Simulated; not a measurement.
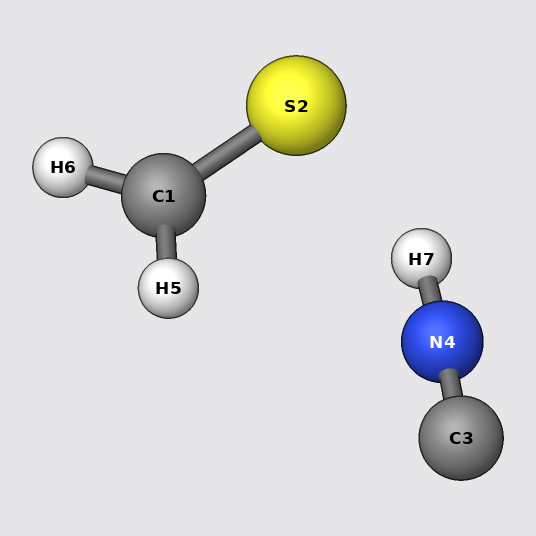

The questions are on Mulliken charges. Computed geometry: PBE0-D4/def2-TZVP optimisation. No frequency run is at hand to confirm it as a minimum. Level of theory: RKS PBE0-D4/def2-TZVP.

Which atom carries the highest charge (most positive or least negative)?

Answer. H7 (0.25 e).

And the lowest?

Answer. C3 (−0.20 e).

Give the Mulliken charges atom by atom.

```json
{"atom": "C1", "value (e)": "−0.17"}
{"atom": "S2", "value (e)": "−0.11"}
{"atom": "C3", "value (e)": "−0.20"}
{"atom": "N4", "value (e)": "−0.11"}
{"atom": "H5", "value (e)": "0.18"}
{"atom": "H6", "value (e)": "0.17"}
{"atom": "H7", "value (e)": "0.25"}
```

Mulliken values depend strongly on the basis set and can even reverse the polarity of a bond.

The PBE0-D4/def2-TZVP run behind this (7 atoms in its input) needed 2.2 min of wall time on 2 threads of Arm Neoverse V2. The host was shared with other jobs. The program was a development build.
